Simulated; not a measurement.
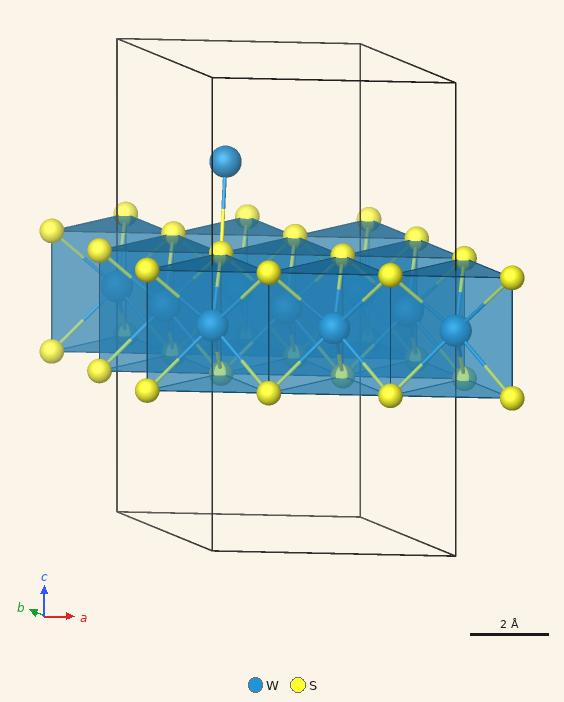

Figure 1. The structure as given in the input (polyhedral view of the cell of the calculation, with the vacuum cut short, seen slightly off an axis; polyhedra are completed across the faces of the cell). An atom can appear more than once, as a periodic image.

Geometry relaxation, with input and output: W₅S₈ (part 1 of 2)

W₅S₈ (slab, 13 atoms in the cell), computed with DFT PBE+D3(BJ), scalar-relativistic, plane waves, PAW, PAW set soft_1, spin-polarised.

The input holds or restrains some coordinates. Forces given for the steps count only the free coordinates. Figures and captions count atoms from 1; the log counts them from 0 in places.

Input
```yaml
crystal:
  lattice:
    - [6.3191972961, 0.0, 0.0]
    - [-3.159598648, 5.4725853899, 0.0]
    - [0.0, 0.0, 18.6518826273]
  atoms:
    - { symbol: W, position: [0.0, 0.0, 0.2989479092] }
    - { symbol: W, position: [0.0, 0.5, 0.2989479092] }
    - { symbol: W, position: [0.5, 0.0, 0.2989479092] }
    - { symbol: W, position: [0.5, 0.5, 0.2989479092] }
    - { symbol: S, position: [0.1666666667, 0.3333333333, 0.3834402548] }
    - { symbol: S, position: [0.1666666667, 0.8333333333, 0.3834402548] }
    - { symbol: S, position: [0.6666666667, 0.3333333333, 0.3834402548] }
    - { symbol: S, position: [0.6666666667, 0.8333333333, 0.3834402548] }
    - { symbol: S, position: [0.1666666667, 0.3333333333, 0.2144555635] }
    - { symbol: S, position: [0.1666666667, 0.8333333333, 0.2144555635] }
    - { symbol: S, position: [0.6666666667, 0.3333333333, 0.2144555635] }
    - { symbol: S, position: [0.6666666667, 0.8333333333, 0.2144555635] }
    - { symbol: W, position: [0.25, 0.5, 0.5032007846], spin: 4.0 }
basis:
  ecutwfc: 420
kpoints:
  mp_grid: { grid: [6, 6, 1] }
hamiltonian:
  xc: pbe
  pseudopotentials: { kind: paw, paw: { folder: soft_1 } }
  dispersion: d3bj
scf:
  occupations: { method: gaussian, width: 0.05 }
output:
  forces: true
  eigenvalues: true
  populations: true
magnetization:
  spin_polarized: true
relax:
  adjacent_minimum: "off"
  f_tol: 0.025
  max_steps: 16
  constraints:
    - { sites: [0, 1, 2, 3, 4, 5, 6, 7, 8, 9, 10, 11] }
    - { sites: [12], fix: xy }
efield:
  axis: 3
  dipole_correction: true
  ramp_width: 0.04
```

Run on 4 threads of Arm Neoverse N1, 98 GiB of memory available, shared host.

Run as:
```bash
dft run input.yaml --threads 4 --pin off --max-ram 12288MiB --backend cpu --events-out ev --progress --plain --runs-dir out
```

Log
```
Engine: dft, aarch64-unknown-linux-gnu
Pseudopotentials: kind: paw
Pseudopotential: W, paw, valence charge 14, recommended cutoff 420 eV (normal), [file]
Pseudopotential: S, paw, valence charge 6, recommended cutoff 420 eV (normal), [file]
Functional definition: PBE
  parameter kappa = 0.804
  parameter beta = 0.06672455060314922
  exchange = pbe_x(kappa = kappa, mu = beta*pi^2/3)
  correlation = pbe_c(beta = beta)
Crystal: 13 atoms, lattice volume = 645.026 Å³
Basis set: ecut = 420 eV, 12639 PW (Γ), exchange–correlation on 90×90×250 points (8 copies of the dense FFT grid, shifted against one another)
Bands: 74, of which v1, the nominal top of the filled ones, is band 59 counted from 1 (58 counted from 0)
Symmetry: 2 space group operations
k-points: 13 of 36 (time reversal used)
Non-local potential: W, projectors of the file, l = 0: 3, l = 1: 2, l = 2: 2, l = 3: 1
Non-local potential: S, projectors of the file, l = 0: 2, l = 1: 2, l = 2: 1
PAW form: soft (Blöchl's): semilocal exchange-correlation on the pseudo side does not see the compensation charge
PAW one-centre angular grid: W, 590 points (default); XC on 64 Gauss nodes
PAW one-centre angular grid: S, 110 points (default); XC on 64 Gauss nodes
Initial density: superposition of atomic densities (neutral atoms: chi_scale 0, normalization atom)
Starting moments: Σ|m| = 4 μB on 1 of 13 sites
Initial wavefunctions: pseudopotential atomic-orbital guess
Functional: x = pbe(κ = 0.804, μ = 0.2195149727645171), c = pbe(β = 0.06672455060314922)
SCF iter   1: F=—  HF=-59154.058413 eV  |F-HF|=—  |Δ(HF+E_count)|=         —  Δρ=1.43e-2 (↑1.43e-2 ↓1.38e-2)  dr2=8.34e0  dr2_m=8.86e-2  M=4.694 μB ∫|m|=4.727 μB  β_m=1.00  ethr=3.10e-3  p=0.000 e·Å  D=6.80e-7 V/Å  ΔV_dip=-0.00 eV  dr2_dipole=1.00e0  V_vac-E_F(+/−)=4.95/4.95 eV  ⟨swp⟩=8.4  Hψ=9886  notcnv=0
Mixer restart at iter 1: flushing history
efield: sawtooth ramp at fractional position 0.8388 (placed from the atoms, in the widest stretch of the axis that holds none; the zero of the levels goes with the place), width 0.0400; the density the first Hamiltonian is built on has a dipole p = 0.000 e·Å; the dipole correction subtracts the counter field D = 6.80e-7 V/Å, which shifts the + side's vacuum level by -0.00 eV against the − side's; the planar-averaged density in the ramp window peaks in size at 4.6e-7 e/Å³
preconditioner: auto → LDOS  [metal: Δε(μ)=0.008 eV  Ē_g=8.327 eV  σ=0.050 eV  W_gap=0.09  n_scr=96 (ndim 8)  ℏωp=12.9 eV  f_vac=0.572  D(μ)=7.48/eV (n_scr^D=38)]
spin=Collinear: LDOS preconditioning applied to the charge; magnetization (m = ρ↑ − ρ↓) channel mixes plain (no charge-response kernel on spin).
SCF iter   2: F=—  HF=-59153.018144 eV  |F-HF|=—  |Δ(HF+E_count)|=    1.04e0  Δρ=8.52e-3 (↑8.39e-3 ↓8.52e-3)  dr2=3.97e0  dr2_m=3.17e-3  M=4.888 μB ∫|m|=4.947 μB  β_m=0.47  ethr=3.10e-3  p=-0.015 e·Å  D=-4.27e-3 V/Å  ΔV_dip=0.08 eV  dr2_dipole=8.33e-1  V_vac-E_F(+/−)=4.60/4.53 eV  ⟨swp⟩=2.2  Hψ=3141  notcnv=0  defer=182
density mixer auto → msr1: a metal under ldos (density of states about μ 0.87 of a free-electron gas's, 96 screened modes)
SCF iter   3: F=—  HF=-59152.413251 eV  |F-HF|=—  |Δ(HF+E_count)|=   6.05e-1  Δρ=4.00e-3 (↑3.31e-3 ↓4.00e-3)  dr2=6.57e-1  dr2_m=3.63e-2  M=5.085 μB ∫|m|=5.176 μB  β_m=0.66  ethr=3.10e-3  p=0.039 e·Å  D=1.10e-2 V/Å  ΔV_dip=-0.20 eV  dr2_dipole=2.27e-1  V_vac-E_F(+/−)=3.93/4.13 eV  ⟨swp⟩=2.8  Hψ=3001  notcnv=0  defer=182
SCF iter   4: F=—  HF=-59152.477500 eV  |F-HF|=—  |Δ(HF+E_count)|=   6.42e-2  Δρ=2.44e-3 (↑2.44e-3 ↓1.72e-3)  dr2=6.39e-2  dr2_m=2.04e-2  M=5.451 μB ∫|m|=5.486 μB  β_m=0.64  ethr=5.56e-4  p=0.116 e·Å  D=3.26e-2 V/Å  ΔV_dip=-0.61 eV  dr2_dipole=2.02e-3  V_vac-E_F(+/−)=3.66/4.26 eV  ⟨swp⟩=3.2  Hψ=2997  notcnv=0  defer=192
SCF iter   5: F=—  HF=-59152.520881 eV  |F-HF|=—  |Δ(HF+E_count)|=         —  Δρ=2.63e-3 (↑2.63e-3 ↓1.24e-3)  dr2=7.96e-2  dr2_m=1.85e-2  M=5.705 μB ∫|m|=5.725 μB  β_m=0.64  ethr=5.42e-5  p=0.108 e·Å  D=3.03e-2 V/Å  ΔV_dip=-0.56 eV  dr2_dipole=8.13e-3  V_vac-E_F(+/−)=3.67/4.24 eV  ⟨swp⟩=2.9  Hψ=3534  notcnv=0  defer=192
SCF iter   6: F=—  HF=-59152.539056 eV  |F-HF|=—  |Δ(HF+E_count)|=   1.82e-2  Δρ=1.86e-3 (↑1.86e-3 ↓8.88e-4)  dr2=8.43e-2  dr2_m=6.16e-3  M=5.819 μB ∫|m|=5.837 μB  β_m=0.77  ethr=5.42e-5  p=0.103 e·Å  D=2.88e-2 V/Å  ΔV_dip=-0.54 eV  dr2_dipole=1.77e-2  V_vac-E_F(+/−)=3.72/4.26 eV  ⟨swp⟩=2.4  Hψ=3213  notcnv=0  defer=192
SCF iter   7: F=—  HF=-59152.549973 eV  |F-HF|=—  |Δ(HF+E_count)|=   1.09e-2  Δρ=1.51e-3 (↑1.51e-3 ↓1.04e-3)  dr2=1.15e-1  dr2_m=2.38e-3  M=5.853 μB ∫|m|=5.872 μB  β_m=0.64  ethr=5.42e-5  p=0.078 e·Å  D=2.19e-2 V/Å  ΔV_dip=-0.41 eV  dr2_dipole=5.12e-3  V_vac-E_F(+/−)=3.77/4.17 eV  ⟨swp⟩=2.7  Hψ=2916  notcnv=0  defer=192
SCF iter   8: F=—  HF=-59152.532450 eV  |F-HF|=—  |Δ(HF+E_count)|=   1.75e-2  Δρ=4.47e-4 (↑3.57e-4 ↓4.47e-4)  dr2=9.97e-3  dr2_m=1.78e-4  M=5.893 μB ∫|m|=5.915 μB  β_m=0.61  ethr=5.42e-5  p=0.055 e·Å  D=1.53e-2 V/Å  ΔV_dip=-0.29 eV  dr2_dipole=3.97e-4  V_vac-E_F(+/−)=3.83/4.11 eV  ⟨swp⟩=2.5  Hψ=3124  notcnv=0  defer=192
SCF iter   9: F=—  HF=-59152.535071 eV  |F-HF|=—  |Δ(HF+E_count)|=   2.62e-3  Δρ=2.81e-4 (↑2.79e-4 ↓2.81e-4)  dr2=6.51e-3  dr2_m=2.25e-4  M=5.892 μB ∫|m|=5.915 μB  β_m=0.50  ethr=8.45e-6  p=0.066 e·Å  D=1.84e-2 V/Å  ΔV_dip=-0.34 eV  dr2_dipole=1.32e-3  V_vac-E_F(+/−)=3.82/4.17 eV  ⟨swp⟩=2.2  Hψ=3043  notcnv=0  defer=189
SCF iter  10: F=—  HF=-59152.539585 eV  |F-HF|=—  |Δ(HF+E_count)|=   4.51e-3  Δρ=1.21e-4 (↑1.15e-4 ↓1.21e-4)  dr2=2.63e-4  dr2_m=5.62e-5  M=5.870 μB ∫|m|=5.893 μB  β_m=0.48  ethr=5.52e-6  p=0.062 e·Å  D=1.74e-2 V/Å  ΔV_dip=-0.32 eV  dr2_dipole=1.17e-5  V_vac-E_F(+/−)=3.82/4.14 eV  ⟨swp⟩=2.3  Hψ=2884  notcnv=0  defer=189
SCF iter  11: F=—  HF=-59152.540911 eV  |F-HF|=—  |Δ(HF+E_count)|=   1.33e-3  Δρ=5.19e-5 (↑3.95e-5 ↓5.19e-5)  dr2=3.92e-5  dr2_m=6.85e-6  M=5.858 μB ∫|m|=5.881 μB  β_m=0.53  ethr=2.23e-7  p=0.063 e·Å  D=1.78e-2 V/Å  ΔV_dip=-0.33 eV  dr2_dipole=1.28e-6  V_vac-E_F(+/−)=3.81/4.14 eV  ⟨swp⟩=3.4  Hψ=3824  notcnv=0  defer=189
SCF iter  12: F=—  HF=-59152.541033 eV  |F-HF|=—  |Δ(HF+E_count)|=   1.22e-4  Δρ=2.04e-5 (↑2.04e-5 ↓1.76e-5)  dr2=1.35e-5  dr2_m=8.51e-7  M=5.853 μB ∫|m|=5.876 μB  β_m=0.52  ethr=1.32e-8  p=0.064 e·Å  D=1.80e-2 V/Å  ΔV_dip=-0.34 eV  dr2_dipole=2.41e-7  V_vac-E_F(+/−)=3.81/4.14 eV  ⟨swp⟩=15.0  Hψ=11465  notcnv=0
SCF iter  13: F=-59152.541046 eV  HF=-59152.541044 eV  |F-HF|=1.98e-6  |Δ(HF+E_count)|=   1.17e-5  Δρ=9.89e-6 (↑9.89e-6 ↓9.11e-6)  dr2=2.73e-6  dr2_m=2.60e-7  M=5.852 μB ∫|m|=5.875 μB  ethr=1.14e-8  p=0.065 e·Å  D=1.81e-2 V/Å  ΔV_dip=-0.34 eV  dr2_dipole=4.37e-7  V_vac-E_F(+/−)=3.80/4.14 eV  ⟨swp⟩=6.0  Hψ=7615  notcnv=0
SCF 1 converged in 13 iterations: F = -59152.541046 eV  dr2 = 2.73e-6
  greatest PAW one-centre occupation: 0.999 electrons in one spin orbital (limit 2), on the W atom at site 2 (counted from 0), in its partial waves of l = 0
relax step   1: F+E_penalty+E_count = -59152.54104642 eV  Δ(F+E_penalty+E_count) = +0.000e0 eV  max|allowed force component| = 9.725e-2 eV/Å  Δτ_max = 0.0000 Å  (13 SCF iters, dr2 threshold 1.56e-5 eV, accepted)
Initial density: handed on by an earlier stage of this run
Starting moments: Σ|m| = 4 μB on 1 of 13 sites; this step starts from the density that it was given
Initial wavefunctions: those handed on with the density
iter 1 solved again at ethr=2.34e-7 eV; its pass at ethr=3.10e-3 eV (dr2=2.76e-4 eV) is discarded
SCF iter   1: F=—  HF=-59152.541278 eV  |F-HF|=—  |Δ(HF+E_count)|=         —  Δρ=5.35e-4 (↑5.35e-4 ↓5.00e-4)  dr2=2.89e-4  dr2_m=1.52e-3  M=5.859 μB ∫|m|=5.882 μB  β_m=1.00  ethr=2.34e-7  p=0.065 e·Å  D=1.81e-2 V/Å  ΔV_dip=-0.34 eV  dr2_dipole=8.36e-6  V_vac-E_F(+/−)=3.81/4.15 eV  ⟨swp⟩=2.8  Hψ=5920  notcnv=0  defer=146
efield: sawtooth ramp at fractional position 0.8388 (handed on by an earlier solve), width 0.0400; the density the first Hamiltonian is built on has a dipole p = 0.065 e·Å; the dipole correction subtracts the counter field D = 1.81e-2 V/Å, which shifts the + side's vacuum level by -0.34 eV against the − side's; the planar-averaged density in the ramp window peaks in size at 2.3e-6 e/Å³
preconditioner: auto → LDOS  [metal: Δε(μ)=0.039 eV  Ē_g=8.044 eV  σ=0.050 eV  W_gap=0.41  n_scr=64 (ndim 8)  ℏωp=12.9 eV  f_vac=0.582  D(μ)=2.92/eV (n_scr^D=4)]
spin=Collinear: LDOS preconditioning applied to the charge; magnetization (m = ρ↑ − ρ↓) channel mixes plain (no charge-response kernel on spin).
SCF iter   2: F=—  HF=-59152.541931 eV  |F-HF|=—  |Δ(HF+E_count)|=   6.52e-4  Δρ=1.23e-4 (↑1.23e-4 ↓7.65e-5)  dr2=3.65e-4  dr2_m=1.63e-5  M=5.866 μB ∫|m|=5.888 μB  β_m=0.32  ethr=2.34e-7  p=0.065 e·Å  D=1.81e-2 V/Å  ΔV_dip=-0.34 eV  dr2_dipole=5.66e-5  V_vac-E_F(+/−)=3.81/4.15 eV  ⟨swp⟩=2.8  Hψ=3411  notcnv=0  defer=121
density mixer auto → msr1: a metal under ldos (density of states about μ 0.59 of a free-electron gas's, 96 screened modes)
SCF iter   3: F=—  HF=-59152.541902 eV  |F-HF|=—  |Δ(HF+E_count)|=   2.91e-5  Δρ=7.85e-5 (↑7.85e-5 ↓5.23e-5)  dr2=1.62e-4  dr2_m=6.44e-6  M=5.866 μB ∫|m|=5.888 μB  β_m=0.55  ethr=2.34e-7  p=0.064 e·Å  D=1.80e-2 V/Å  ΔV_dip=-0.34 eV  dr2_dipole=2.94e-5  V_vac-E_F(+/−)=3.81/4.15 eV  ⟨swp⟩=1.7  Hψ=2007  notcnv=0  defer=122
SCF iter   4: F=—  HF=-59152.541894 eV  |F-HF|=—  |Δ(HF+E_count)|=   7.99e-6  Δρ=1.88e-5 (↑1.49e-5 ↓1.88e-5)  dr2=1.20e-5  dr2_m=6.82e-7  M=5.866 μB ∫|m|=5.888 μB  β_m=0.60  ethr=1.38e-7  p=0.064 e·Å  D=1.78e-2 V/Å  ΔV_dip=-0.33 eV  dr2_dipole=1.90e-6  V_vac-E_F(+/−)=3.81/4.14 eV  ⟨swp⟩=2.0  Hψ=2889  notcnv=0  defer=126
SCF iter   5: F=—  HF=-59152.541900 eV  |F-HF|=—  |Δ(HF+E_count)|=   6.53e-6  Δρ=9.66e-6 (↑9.13e-6 ↓9.66e-6)  dr2=4.92e-6  dr2_m=1.83e-7  M=5.866 μB ∫|m|=5.888 μB  β_m=0.55  ethr=1.02e-8  p=0.064 e·Å  D=1.78e-2 V/Å  ΔV_dip=-0.33 eV  dr2_dipole=7.04e-7  V_vac-E_F(+/−)=3.81/4.14 eV  ⟨swp⟩=2.5  Hψ=2952  notcnv=0  defer=126
SCF iter   6: F=—  HF=-59152.541902 eV  |F-HF|=—  |Δ(HF+E_count)|=   1.40e-6  Δρ=6.97e-6 (↑6.97e-6 ↓6.39e-6)  dr2=2.49e-6  dr2_m=9.14e-8  M=5.866 μB ∫|m|=5.888 μB  β_m=0.48  ethr=4.17e-9  p=0.063 e·Å  D=1.78e-2 V/Å  ΔV_dip=-0.33 eV  dr2_dipole=8.89e-8  V_vac-E_F(+/−)=3.81/4.14 eV  ⟨swp⟩=2.0  Hψ=2731  notcnv=0  defer=126
SCF iter   7: F=—  HF=-59152.541902 eV  |F-HF|=—  |Δ(HF+E_count)|=   6.71e-7  Δρ=3.78e-6 (↑3.78e-6 ↓2.83e-6)  dr2=2.51e-7  dr2_m=3.92e-8  M=5.865 μB ∫|m|=5.888 μB  β_m=0.47  ethr=2.11e-9  p=0.063 e·Å  D=1.78e-2 V/Å  ΔV_dip=-0.33 eV  dr2_dipole=9.15e-10  V_vac-E_F(+/−)=3.81/4.14 eV  ⟨swp⟩=2.0  Hψ=2618  notcnv=0  defer=126
iter 8 did not close the SCF: its close was put off for a magnetic moment that had not settled (scf_convergence_deferred on its scf_iter line)
SCF iter   8: F=-59152.541903 eV  HF=-59152.541903 eV  |F-HF|=9.97e-8  |Δ(HF+E_count)|=   3.80e-7  Δρ=2.33e-6 (↑2.33e-6 ↓1.45e-6)  dr2=8.02e-8  dr2_m=1.32e-8  M=5.865 μB ∫|m|=5.888 μB  β_m=0.47  ethr=8.47e-11  p=0.063 e·Å  D=1.78e-2 V/Å  ΔV_dip=-0.33 eV  dr2_dipole=5.48e-11  V_vac-E_F(+/−)=3.81/4.14 eV  ⟨swp⟩=9.8  Hψ=9683  notcnv=0
SCF iter   9: F=-59152.541903 eV  HF=-59152.541903 eV  |F-HF|=2.98e-9  |Δ(HF+E_count)|=   1.26e-7  Δρ=1.62e-6 (↑1.62e-6 ↓7.06e-7)  dr2=4.60e-8  dr2_m=5.56e-9  M=5.865 μB ∫|m|=5.887 μB  ethr=6.80e-11  p=0.063 e·Å  D=1.78e-2 V/Å  ΔV_dip=-0.33 eV  dr2_dipole=1.19e-8  V_vac-E_F(+/−)=3.81/4.14 eV  ⟨swp⟩=3.3  Hψ=6890  notcnv=0
SCF 2 converged in 9 iterations: F = -59152.541903 eV  dr2 = 4.60e-8
relax step   2: F+E_penalty+E_count = -59152.54190273 eV  Δ(F+E_penalty+E_count) = -8.563e-4 eV  max|allowed force component| = 3.709e-2 eV/Å  Δτ_max = 0.0127 Å  (9 SCF iters, accepted)
SCF iter   1: F=—  HF=-59152.542067 eV  |F-HF|=—  |Δ(HF+E_count)|=         —  Δρ=3.36e-4 (↑3.36e-4 ↓3.16e-4)  dr2=1.06e-4  dr2_m=6.05e-4  M=5.868 μB ∫|m|=5.891 μB  β_m=1.00  ethr=9.80e-7  p=0.063 e·Å  D=1.78e-2 V/Å  ΔV_dip=-0.33 eV  dr2_dipole=2.64e-6  V_vac-E_F(+/−)=3.82/4.15 eV  ⟨swp⟩=2.6  Hψ=3717  notcnv=0  defer=58
efield: sawtooth ramp at fractional position 0.8388 (handed on by an earlier solve), width 0.0400; the density the first Hamiltonian is built on has a dipole p = 0.063 e·Å; the dipole correction subtracts the counter field D = 1.78e-2 V/Å, which shifts the + side's vacuum level by -0.33 eV against the − side's; the planar-averaged density in the ramp window peaks in size at 2.3e-6 e/Å³
preconditioner: auto → LDOS  [metal: Δε(μ)=0.039 eV  Ē_g=8.045 eV  σ=0.050 eV  W_gap=0.42  n_scr=64 (ndim 8)  ℏωp=12.9 eV  f_vac=0.582  D(μ)=2.71/eV (n_scr^D=4)]
spin=Collinear: LDOS preconditioning applied to the charge; magnetization (m = ρ↑ − ρ↓) channel mixes plain (no charge-response kernel on spin).
SCF iter   2: F=—  HF=-59152.542062 eV  |F-HF|=—  |Δ(HF+E_count)|=   5.58e-6  Δρ=7.46e-5 (↑7.46e-5 ↓4.72e-5)  dr2=1.27e-4  dr2_m=6.22e-6  M=5.873 μB ∫|m|=5.894 μB  β_m=0.32  ethr=8.98e-8  p=0.063 e·Å  D=1.78e-2 V/Å  ΔV_dip=-0.33 eV  dr2_dipole=2.04e-5  V_vac-E_F(+/−)=3.82/4.15 eV  ⟨swp⟩=2.8  Hψ=3756  notcnv=0  defer=50
density mixer auto → msr1: a metal under ldos (density of states about μ 0.59 of a free-electron gas's, 96 screened modes)
SCF iter   3: F=—  HF=-59152.542052 eV  |F-HF|=—  |Δ(HF+E_count)|=   9.87e-6  Δρ=4.55e-5 (↑4.55e-5 ↓3.12e-5)  dr2=5.56e-5  dr2_m=1.75e-6  M=5.873 μB ∫|m|=5.895 μB  β_m=0.55  ethr=8.98e-8  p=0.063 e·Å  D=1.77e-2 V/Å  ΔV_dip=-0.33 eV  dr2_dipole=1.02e-5  V_vac-E_F(+/−)=3.82/4.15 eV  ⟨swp⟩=1.8  Hψ=2018  notcnv=0  defer=50
SCF iter   4: F=—  HF=-59152.542052 eV  |F-HF|=—  |Δ(HF+E_count)|=   2.92e-7  Δρ=2.10e-5 (↑2.10e-5 ↓1.64e-5)  dr2=1.81e-5  dr2_m=4.17e-7  M=5.873 μB ∫|m|=5.895 μB  β_m=0.51  ethr=4.72e-8  p=0.063 e·Å  D=1.76e-2 V/Å  ΔV_dip=-0.33 eV  dr2_dipole=3.47e-6  V_vac-E_F(+/−)=3.82/4.15 eV  ⟨swp⟩=1.7  Hψ=2045  notcnv=0  defer=50
SCF iter   5: F=—  HF=-59152.542052 eV  |F-HF|=—  |Δ(HF+E_count)|=   6.12e-8  Δρ=7.56e-6 (↑6.44e-6 ↓7.56e-6)  dr2=3.18e-6  dr2_m=6.56e-8  M=5.873 μB ∫|m|=5.895 μB  β_m=0.41  ethr=1.54e-8  p=0.063 e·Å  D=1.75e-2 V/Å  ΔV_dip=-0.33 eV  dr2_dipole=1.51e-7  V_vac-E_F(+/−)=3.82/4.14 eV  ⟨swp⟩=2.2  Hψ=2986  notcnv=0  defer=50
SCF iter   6: F=—  HF=-59152.542052 eV  |F-HF|=—  |Δ(HF+E_count)|=   6.48e-8  Δρ=4.16e-6 (↑4.16e-6 ↓3.77e-6)  dr2=3.04e-7  dr2_m=4.68e-8  M=5.873 μB ∫|m|=5.894 μB  β_m=0.43  ethr=2.69e-9  p=0.062 e·Å  D=1.75e-2 V/Å  ΔV_dip=-0.33 eV  dr2_dipole=1.89e-9  V_vac-E_F(+/−)=3.82/4.14 eV  ⟨swp⟩=2.0  Hψ=2565  notcnv=0  defer=50
iter 7 did not close the SCF: its close was put off for a magnetic moment that had not settled (scf_convergence_deferred on its scf_iter line)
SCF iter   7: F=-59152.542053 eV  HF=-59152.542052 eV  |F-HF|=1.71e-7  |Δ(HF+E_count)|=   4.44e-7  Δρ=1.63e-6 (↑1.56e-6 ↓1.63e-6)  dr2=4.76e-8  dr2_m=9.88e-9  M=5.873 μB ∫|m|=5.894 μB  β_m=0.45  ethr=8.47e-11  p=0.063 e·Å  D=1.75e-2 V/Å  ΔV_dip=-0.33 eV  dr2_dipole=1.46e-8  V_vac-E_F(+/−)=3.82/4.14 eV  ⟨swp⟩=9.7  Hψ=9461  notcnv=0
SCF iter   8: F=-59152.542053 eV  HF=-59152.542053 eV  |F-HF|=3.88e-8  |Δ(HF+E_count)|=   1.84e-7  Δρ=9.10e-7 (↑9.10e-7 ↓7.64e-7)  dr2=1.63e-8  dr2_m=2.80e-9  M=5.872 μB ∫|m|=5.894 μB  ethr=4.03e-11  p=0.062 e·Å  D=1.75e-2 V/Å  ΔV_dip=-0.33 eV  dr2_dipole=2.44e-10  V_vac-E_F(+/−)=3.82/4.14 eV  ⟨swp⟩=3.2  Hψ=6493  notcnv=0
SCF 3 converged in 8 iterations: F = -59152.542053 eV  dr2 = 1.63e-8
relax step   3: F+E_penalty+E_count = -59152.54205266 eV  Δ(F+E_penalty+E_count) = -1.499e-4 eV  max|allowed force component| = 4.188e-4 eV/Å  Δτ_max = 0.0080 Å  (8 SCF iters, accepted)
```

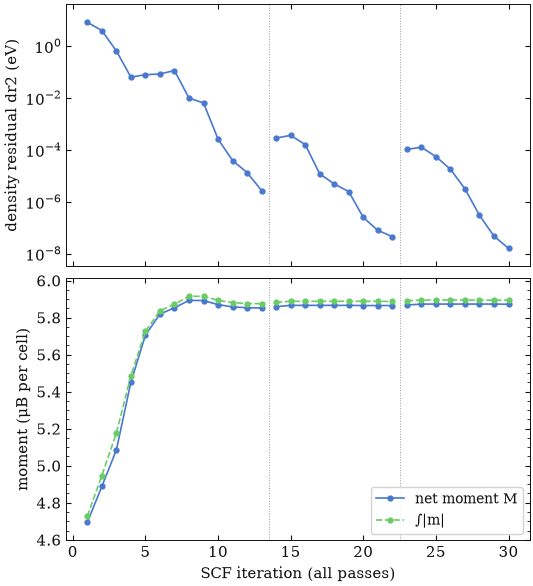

Figure 2. Convergence of the self-consistent field: density residual dr2 and magnetic moment against the SCF iteration. The dotted lines part the SCF passes of the relaxation: geometry steps, rejected trials and re-solves on a re-selected basis. The passes take 13, 9 and 8 iterations. The net moment goes from 4.7 to 5.9 μB per cell.

Cost: the PBE+D3(BJ) relaxation behind this (13 atoms in its input) took 3.8 min on 4 threads of Arm Neoverse N1. The machine was shared, and the program was a development build.
